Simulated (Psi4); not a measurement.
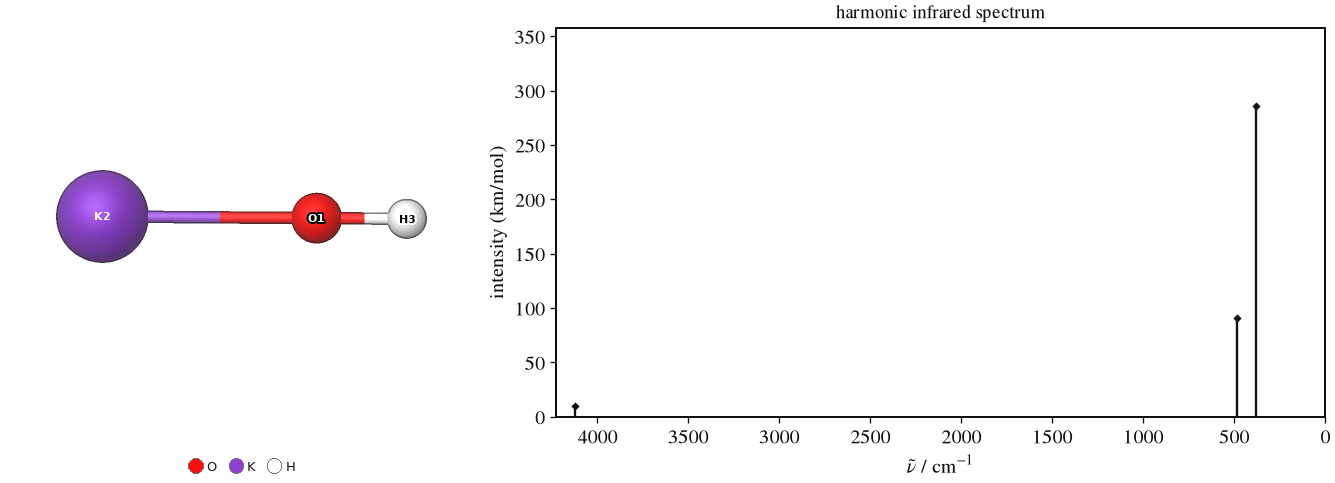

Infrared spectrum of KHO, SMILES [OH][K], singlet. Unscaled harmonic wavenumbers and double-harmonic intensities, HF/6-31G(d) in Psi4 1.11, at a geometry relaxed at this level, isolated molecule. Modes within 2 cm⁻¹ of each other count as one line, with their intensities summed.

### List the modes.

| cm⁻¹ | km/mol |
| --- | --- |
| 378.7 (×2) | 285.9 |
| 485.2 | 91.0 |
| 4124.8 | 10.0 |

Known limits of this run: double-zeta basis; Hartree-Fock puts harmonic wavenumbers well above measured bands, often by about a tenth and by far more where static correlation matters.

The Psi4 run behind this (3 atoms in its input) took 7.8 s on one thread of AMD EPYC 7R13 (Zen 3). The command was `psi4 -n 1 hko.in hko.out`. The host was shared, so the time is rough.
